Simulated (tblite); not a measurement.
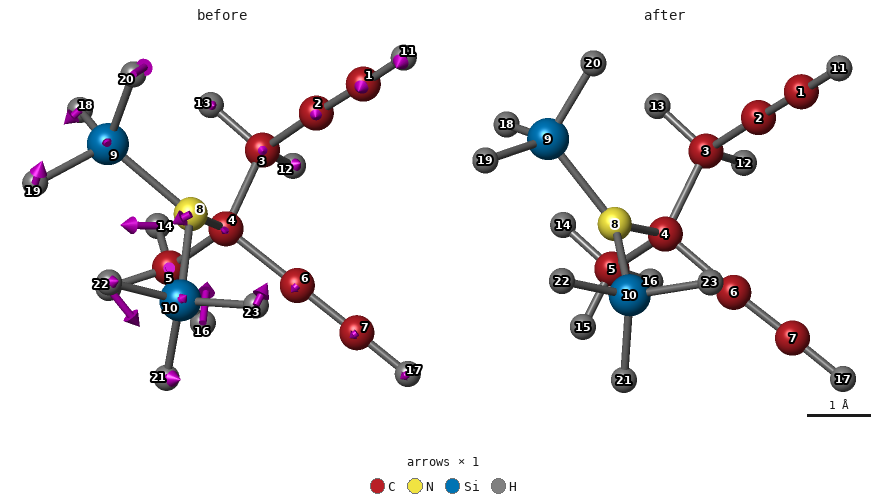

The structure of C$_{7}$H$_{13}$NSi$_{2}$ before (left) and after (right) a relaxation, at one scale. The purple arrows give the displacements, at their true length.

Style: ball-and-stick. Shown from a free direction.

Level of theory: GFN2-xTB geometry optimisation, gas phase (tblite). 

> Summarise the run.

H16 moves most after the best rigid fit: 0.91 Å. Largest moves by element: H 0.91 Å, N 0.36 Å, C 0.28 Å, Si 0.15 Å. Among the contacts that change: C6–Si10 2.904 → 2.818 Å, C4–N8 1.413 → 1.459 Å, C5–H14 1.132 → 1.087 Å, C4–C5 1.495 → 1.537 Å. Among the angles between lasting bonds that change: Si9–N8–Si10 113.3° → 123.1°, H19–Si9–H20 105.1° → 111.0°, C5–C4–N8 115.9° → 110.2°. Among other motions, groups turn about C4–C5 by about 50°. Over 87 geometry steps the energy falls by 62.5 kJ/mol. The run took 1.8 s on 1 thread of Arm Neoverse N1, with other jobs on the host.
